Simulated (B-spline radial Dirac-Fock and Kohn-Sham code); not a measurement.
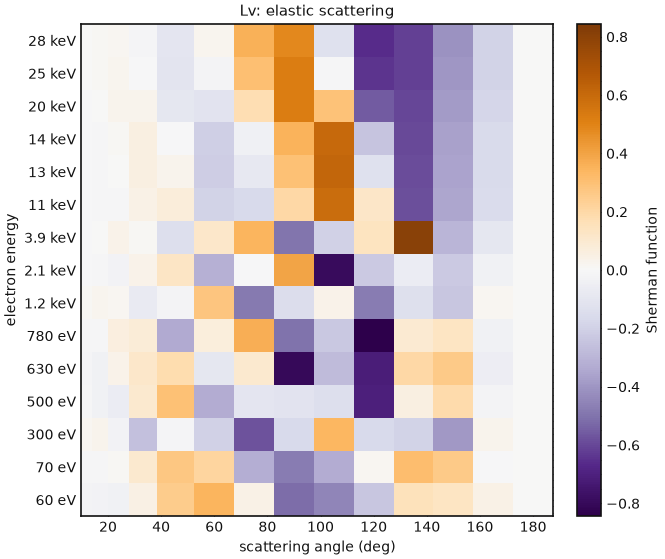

A map of the Sherman function for elastic electron scattering over angle and energy (one row an energy, not to scale). The figure is for neutral livermorium. Level of theory: Dirac partial waves in the static Dirac–Fock field with Furness–McCarthy exchange, no polarisation or absorption; calculated with a radial B-spline solver.

Question: Where on the map is the spin polarisation largest?

Answer: The largest polarisation on this grid is S = −0.84 at 784 eV and 120°. At the highest energy, 28.0 keV, the extreme is −0.67 near 120°. The model is rough under about 200 eV.
